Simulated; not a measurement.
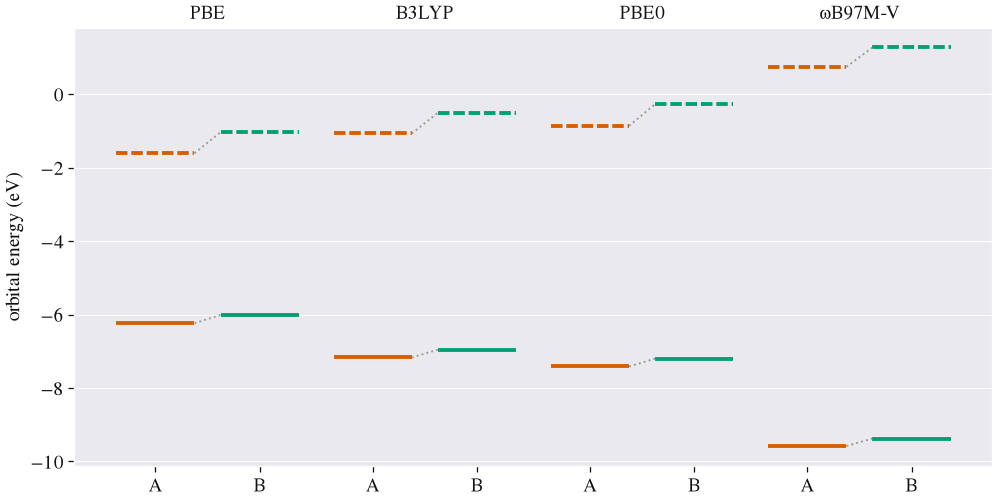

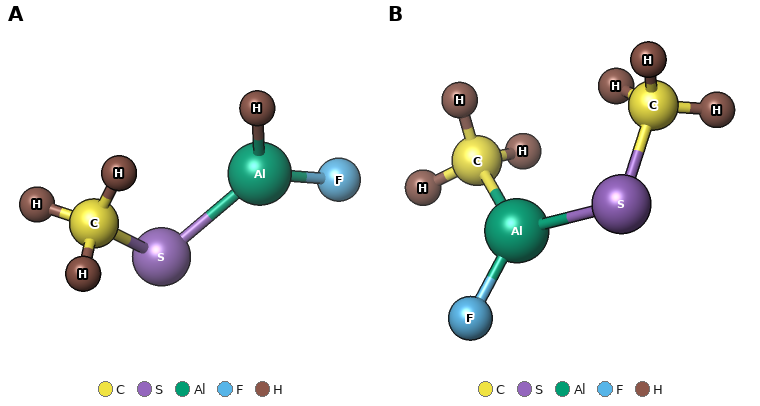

One change: A, CH₄AlFS (SMILES C[S][AlH][F]), becomes B, C₂H₆AlFS (SMILES C[S][Al]([CH3])[F]). H on Al is replaced by CH₃. HOMO (solid) and LUMO (dashed) computed in def2-TZVPP at PBE0-D4/def2-TZVP geometries, both minima by their frequencies, gas phase. Empty levels above zero depend strongly on the basis.

> What does the change do to HOMO and LUMO?

PBE: the HOMO rises by 0.23 eV, the LUMO rises by 0.57 eV, and the separation goes from 4.63 to 4.97 eV. B3LYP: the HOMO rises by 0.21 eV, the LUMO rises by 0.56 eV, and the separation goes from 6.10 to 6.45 eV. PBE0: the HOMO rises by 0.21 eV, the LUMO rises by 0.59 eV, and the separation goes from 6.55 to 6.93 eV. ωB97M-V: the HOMO rises by 0.20 eV, the LUMO rises by 0.53 eV, and the separation goes from 10.32 to 10.65 eV.

> Do the functionals agree on the effect?

They agree on the direction for both levels; the HOMO shift lies between 0.20 and 0.23 eV and the LUMO shift between 0.53 and 0.59 eV, while the separations themselves differ by up to 5.7 eV between functionals.

Note: one conformer of each flexible molecule.
